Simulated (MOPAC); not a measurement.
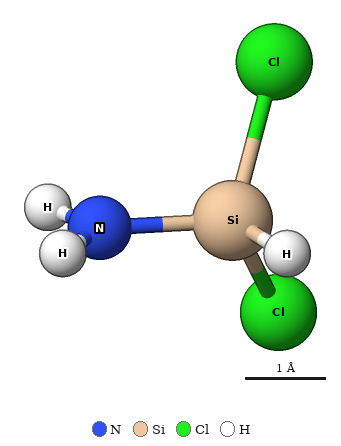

**Figure 1.** The structure (ball-and-stick view, seen at a tilt). Bond lengths as drawn: Cl–Si 2.11 Å, H–N 0.99 Å, H–Si 1.37 Å and N–Si 1.68 Å.

## Single-point calculation of SiNH$_{3}$Cl$_{2}$ (charge +1)

System: SiNH$_{3}$Cl$_{2}$, charge +1, multiplicity 2.
Method: MNDO, unrestricted (MOPAC 23.2.5).

The geometry was optimised with MNDO.

## Input (run.mop)
```
MNDO DOUBLET CHARGE=1 DISP 1SCF AUX(PRECISION=9) THREADS=1


N     -0.161366 +1     1.060186 +1    -0.115008 +1
Si     0.255157 +1    -0.565168 +1    -0.075680 +1
Cl     0.741845 +1    -1.091032 +1     1.906417 +1
Cl    -1.437780 +1    -1.710016 +1    -0.590796 +1
H     -0.888281 +1     1.468200 +1     0.418387 +1
H      0.286741 +1     1.740684 +1    -0.674657 +1
H      1.298388 +1    -0.880319 +1    -0.908191 +1
```

Run on 1 thread of Intel Xeon (Granite Rapids), 96 GiB of memory available, shared host.

Run as:
```bash
mopac run.mop
```

## Output
```
MOPAC v23.2.5
MNDO CALCULATION RESULTS

 *  MNDO       - The MNDO Hamiltonian to be used
 *  DOUBLET    - SPIN STATE DEFINED AS A DOUBLET
 *
 *
 *
 *                 CHARGE ON SYSTEM = +1
 *
 *
 *
 *  1SCF       - DO 1 SCF AND THEN STOP
 *  THREADS=1  - MULTI-THREADING NOT USED
 *  AUX        - OUTPUT AUXILIARY INFORMATION
 *  DISP       - PRINT DISPERSION AND HYDROGEN BOND ENERGIES
MNDO DOUBLET CHARGE=1 DISP 1SCF AUX(PRECISION=9) THREADS=1

   ATOM   CHEMICAL          X               Y               Z
  NUMBER   SYMBOL      (ANGSTROMS)     (ANGSTROMS)     (ANGSTROMS)

     1       N         -0.16136600  *   1.06018600  *  -0.11500800  *
     2      Si          0.25515700  *  -0.56516800  *  -0.07568000  *
     3      Cl          0.74184500  *  -1.09103200  *   1.90641700  *
     4      Cl         -1.43778000  *  -1.71001600  *  -0.59079600  *
     5       H         -0.88828100  *   1.46820000  *   0.41838700  *
     6       H          0.28674100  *   1.74068400  *  -0.67465700  *
     7       H          1.29838800  *  -0.88031900  *  -0.90819100  *

          CARTESIAN COORDINATES

    NO.       ATOM           X           Y           Z

     1         N         -0.1614      1.0602     -0.1150
     2        Si          0.2552     -0.5652     -0.0757
     3        Cl          0.7418     -1.0910      1.9064
     4        Cl         -1.4378     -1.7100     -0.5908
     5         H         -0.8883      1.4682      0.4184
     6         H          0.2867      1.7407     -0.6747
     7         H          1.2984     -0.8803     -0.9082

           Empirical Formula: H3 N Si Cl2  =     7 atoms

      MOLECULAR POINT GROUP   :   Cs

 DOUBLET STATE CALCULATION

          UHF CALCULATION, NO. OF ALPHA ELECTRONS =   13
                           NO. OF BETA  ELECTRONS =   12

 -------------------------------------------------------------------------------
 MNDO DOUBLET CHARGE=1 DISP 1SCF AUX(PRECISION=9) THREADS=1

     1SCF WAS SPECIFIED, SO BFGS WAS NOT USED
     SCF FIELD WAS ACHIEVED

                              MNDO CALCULATION

          FINAL HEAT OF FORMATION =        138.18703 KCAL/MOL =     578.17454 KJ/MOL

          TOTAL ENERGY            =     -23988.96843 KCAL/MOL = ELECTRONIC ENERGY + CORE-CORE REPULSION
          ENERGY OF ATOMS         =      24127.15546 KCAL/MOL
                              SUM =        138.18703 KCAL/MOL
          DISPERSION ENERGY       =          0.00000 KCAL/MOL
                              SUM =        138.18703 KCAL/MOL = FINAL HEAT OF FORMATION

          TOTAL ENERGY            =      -1040.26013 EV
          ELECTRONIC ENERGY       =      -2433.08715 EV
          CORE-CORE REPULSION     =       1392.82702 EV
          COSMO AREA              =        125.27 SQUARE ANGSTROMS
          COSMO VOLUME            =        115.94 CUBIC ANGSTROMS

          IONIZATION POTENTIAL    =         17.385272 EV
          ALPHA SOMO LUMO (EV)    =        -17.411 -6.582
          BETA  SOMO LUMO (EV)    =        -17.385 -9.769
          NO. OF ALPHA ELECTRONS  =         13
          NO. OF BETA  ELECTRONS  =         12
          MOLECULAR WEIGHT        =        116.0219         POINT GROUP:  Cs

          MOLECULAR DIMENSIONS (Angstroms)

            Atom       Atom       Distance
            H     6   Cl     4     3.85854
            H     5    H     7     3.29541
           Cl     4   Cl     3     2.99328

          SCF CALCULATIONS        =          1

          WALL-CLOCK TIME         =      0.004 SECONDS
          COMPUTATION TIME        =      0.005 SECONDS

   ATOM   CHEMICAL          X               Y               Z
  NUMBER   SYMBOL      (ANGSTROMS)     (ANGSTROMS)     (ANGSTROMS)

     1       N         -0.16136600  *   1.06018600  *  -0.11500800  *
     2      Si          0.25515700  *  -0.56516800  *  -0.07568000  *
     3      Cl          0.74184500  *  -1.09103200  *   1.90641700  *
     4      Cl         -1.43778000  *  -1.71001600  *  -0.59079600  *
     5       H         -0.88828100  *   1.46820000  *   0.41838700  *
     6       H          0.28674100  *   1.74068400  *  -0.67465700  *
     7       H          1.29838800  *  -0.88031900  *  -0.90819100  *

                             CARTESIAN COORDINATES

   1    N       -0.161366000     1.060186000    -0.115008000
   2   Si        0.255157000    -0.565168000    -0.075680000
   3   Cl        0.741845000    -1.091032000     1.906417000
   4   Cl       -1.437780000    -1.710016000    -0.590796000
   5    H       -0.888281000     1.468200000     0.418387000
   6    H        0.286741000     1.740684000    -0.674657000
   7    H        1.298388000    -0.880319000    -0.908191000

           Empirical Formula: H3 N Si Cl2  =     7 atoms

      MOLECULAR POINT GROUP   :   Cs

          ALPHA EIGENVALUES
 -43.95206 -30.85483 -29.71688 -27.05684 -26.87119 -23.24447 -22.74915 -19.38071
 -19.22357 -17.93143 -17.67945 -17.46693 -17.41126  -6.58229  -5.60855  -5.59539
  -4.22395  -3.55414  -2.90888

           BETA EIGENVALUES
 -41.53967 -30.72071 -29.61878 -26.59397 -26.49662 -22.84507 -19.48004 -19.34219
 -17.85263 -17.66619 -17.41804 -17.38527  -9.76924  -6.10148  -5.40796  -5.33762
  -4.23341  -3.11273  -2.56806

              NET ATOMIC CHARGES AND DIPOLE CONTRIBUTIONS

  ATOM NO.   TYPE          CHARGE      No. of ELECS.   s-Pop       p-Pop
    1          N          -0.115887        5.1159     1.57532     3.54056
    2         Si           1.449054        2.5509     1.04622     1.50473
    3         Cl          -0.319681        7.3197     1.98929     5.33039
    4         Cl          -0.319686        7.3197     1.98929     5.33040
    5          H           0.244218        0.7558     0.75578
    6          H           0.241666        0.7583     0.75833
    7          H          -0.179684        1.1797     1.17968
 DIPOLE           X         Y         Z       TOTAL
 POINT-CHG.     1.894     8.336    -3.719     9.323
 HYBRID        -0.360     1.107     0.040     1.165
 SUM            1.534     9.443    -3.679    10.250

          ATOMIC ORBITAL ELECTRON POPULATIONS

     Atom    s        px        py        pz
    1  N   1.57532   1.12781   1.31597   1.09678
    2 Si   1.04622   0.55554   0.39439   0.55479
    3 Cl   1.98929   1.94703   1.92905   1.45431
    4 Cl   1.98929   1.60716   1.77797   1.94526
    5  H   0.75578
    6  H   0.75833
    7  H   1.17968

                    (SZ)    =    0.500000
                    (S**2)  =    0.758446

          ATOMIC ORBITAL SPIN POPULATIONS

    Atom   Total    s     px     py     pz
         Atomic
    1  N  1.0734  0.046  0.421  0.064  0.542
    2 Si -0.0737 -0.004 -0.019 -0.031 -0.020
    3 Cl  0.0420 -0.000  0.001  0.005  0.036
    4 Cl  0.0420 -0.000  0.025  0.018  0.000
    5  H -0.0373 -0.037
    6  H -0.0378 -0.038
    7  H -0.0085 -0.009

 *                    *
 * JOB ENDED NORMALLY *
 *                    *

 TOTAL JOB TIME:             0.01 SECONDS

 == MOPAC DONE ==
```

## Key numbers

| quantity | value |
| --- | --- |
| outcome | converged |
| total energy | −38.228855 hartree |
| dispersion energy | 0.000000 hartree |
| heat of formation | 138.19 kcal/mol |
| basis functions | 19 |
| ⟨S²⟩ | 0.758 |
| peak memory | 0.068 GiB |

## Remarks

MOPAC's energies along a path are heats of formation.
